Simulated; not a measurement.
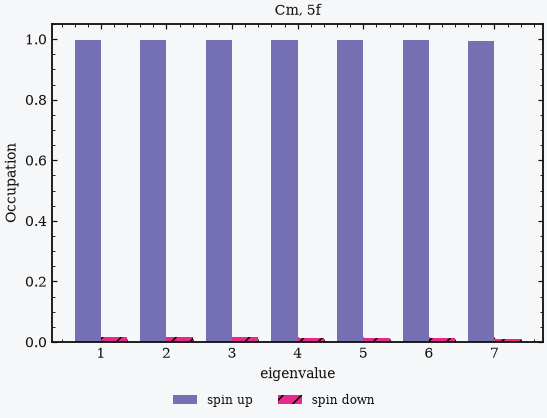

Eigenvalues of the local occupation matrix of the f shell (Löwdin-orthogonalised atomic projectors).

Structure: CmPt2, space group Fd-3m, 6 atoms in the cell, MgCu2 type; a = 5.39 Å, b = 5.39 Å, c = 5.39 Å, α = 60.00°, β = 60.00°, γ = 60.00°.

DFT PBE+U, scalar-relativistic, plane waves, PAW, Ueff = 4 eV on Cm f, spin-polarised, 6×6×6 k mesh, Gaussian smearing of 0.05 eV.

What configuration do these occupations show?

Answer. Counting eigenvalues over 0.6 as filled, Cm has 7 filled f states (f⁷), 7 up and 0 down; the eigenvalues sum to 7.1.

The run may have settled in a state above the lowest, so this need not be the ground state. The cell is at 11 GPa in this functional. Spin-orbit coupling is left out, which matters for Cm and Pt.

Timing: the PBE+U single point behind this (6 atoms in its input) took 2.7 s (wall time) on 8 threads of Arm Neoverse V2, with a peak memory of 0.84 GiB. The host was shared, and the program was a development build.
